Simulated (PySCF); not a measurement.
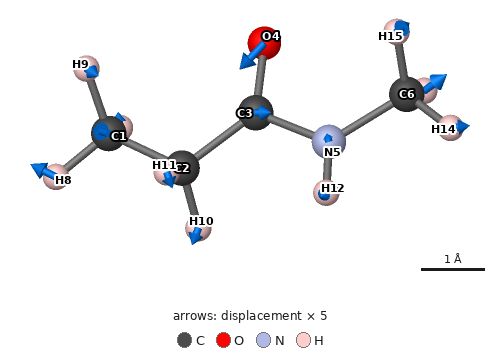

This is a relaxation of C4H9NO. The starting structure is drawn; blue arrows show the displacements, magnified 5 times. The two geometries are superimposed by the best rigid fit.

Style: ball-and-stick. Shown at a tilt.

The start comes from MMFF94s. Its atoms were then displaced at random by about 0.03 Å.

Theory: PySCF, PBE0-D3(BJ)/def2-SVP geometry optimisation, gas phase. 

**What did the optimiser do to the structure, and how much energy did it gain?**

The largest move after the best rigid fit is that of the O atom, 0.12 Å. Largest moves by element: O 0.12 Å, H 0.10 Å, C 0.10 Å, N 0.03 Å. Near-neighbour distances that change, for instance: C–C 1.442 → 1.515 Å, C–H 1.167 → 1.099 Å, C–N 1.427 → 1.360 Å, C–O 1.277 → 1.216 Å. Bond angles that change, for instance: C–C–H 119.4° → 110.8°, C–C–O 131.3° → 122.9°, H–C–H 101.6° → 108.7°. Over 8 geometry steps the energy falls by 0.841 eV. The run took 58 s on 1 thread of Arm Neoverse V1, with other jobs on the host.
